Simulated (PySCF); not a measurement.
C5H9N3Si

```xyz
18

Si   -2.1906   -1.0880    1.2317
N    -1.4614    0.3042    0.4429
N    -2.1943    1.4314    0.3214
N    -1.5031    2.3233   -0.2603
C    -0.2829    1.8275   -0.5493
C    -0.2344    0.5230   -0.1040
C     0.8195   -0.4877   -0.1468
C     2.2581   -0.0639    0.0029
C     1.7587   -0.5276   -1.3248
H    -2.1517   -2.1882    0.2662
H    -1.3542   -1.3988    2.3930
H    -3.5268   -0.6275    1.5588
H     0.4576    2.4211   -1.0441
H     0.5330   -1.4352    0.2940
H     2.4573    0.9885    0.1348
H     2.9177   -0.7090    0.5624
H     2.0718   -1.4943   -1.6883
H     1.6169    0.2075   -2.1020
```

Geometry: GFN2-xTB.

Level of theory: PBE0/pcSseg-1, SCF density, gas phase, non-relativistic (PySCF 2.14.0).

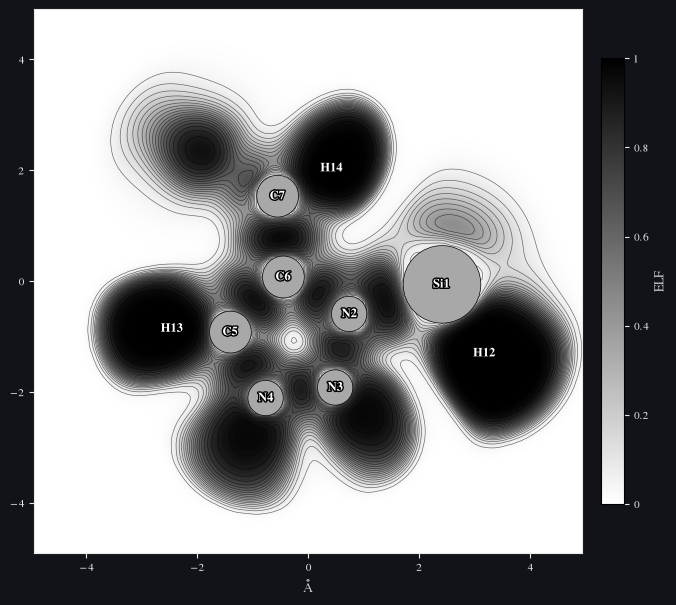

Figure 1. Electron localisation function on the plane of atoms C6, C5 and H13. Grey discs cover the atomic cores.

### What do the fields say about this system?

- Atoms in the plane: Si, N, C and H.
- N–N (1.27 Å): the ELF peaks at about 0.90 between the atoms; localised, covalent bonding.
- C–N (1.35 Å): the ELF peaks at about 0.90 between the atoms: localised, covalent bonding.
- C–C (1.38 Å): the ELF peaks at about 0.95 between the atoms (localised, covalent bonding).
- Si–N (1.76 Å): the ELF peaks at about 0.95 between the atoms: a shared but strongly polarised pair.
- C–H (1.07 Å): the ELF climbs to about 1 towards the hydrogen, as it does in any bond to H; a covalent bond by its length.
- The ELF also peaks beside N4 and N3, away from the bonds: lone-pair regions.

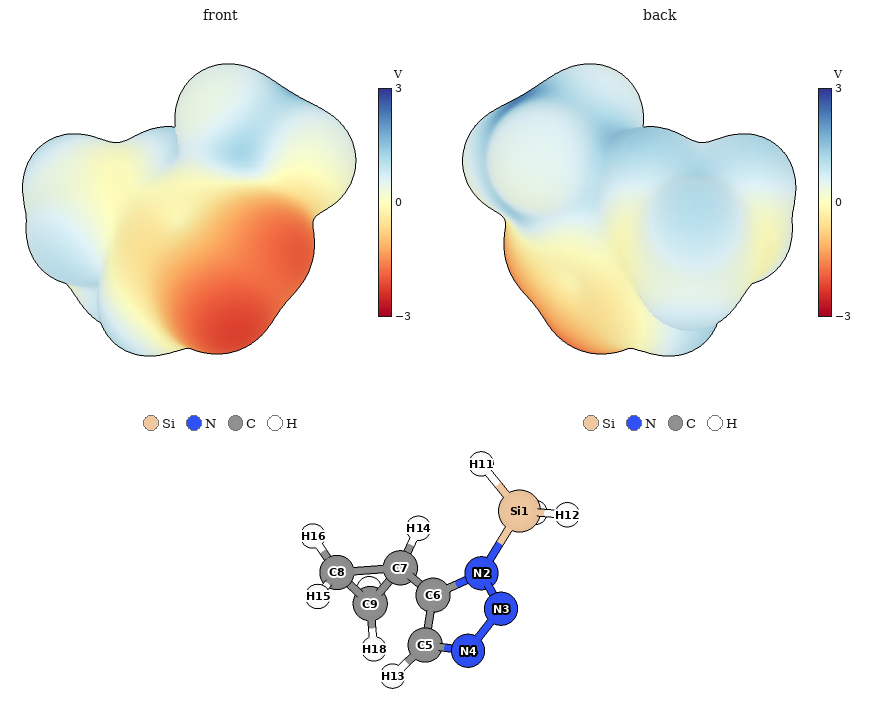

Figure 2. The electrostatic potential painted on the density surface at 0.002 e/bohr³, seen from the front and from behind; the colour scale runs from red (negative) to blue (positive). The bare structure is drawn below in the same view.

### Where is the surface potential most negative and most positive?

The most negative region (about −2.2 V) lies over N4, the most positive (about +2.0 V) over Si1. N4 is a likely acceptor of a hydrogen bond.

Run time: the PBE0/pcSseg-1 NMR shielding run behind this (18 atoms in its input) needed 2.7 min on one thread (processor not recorded).
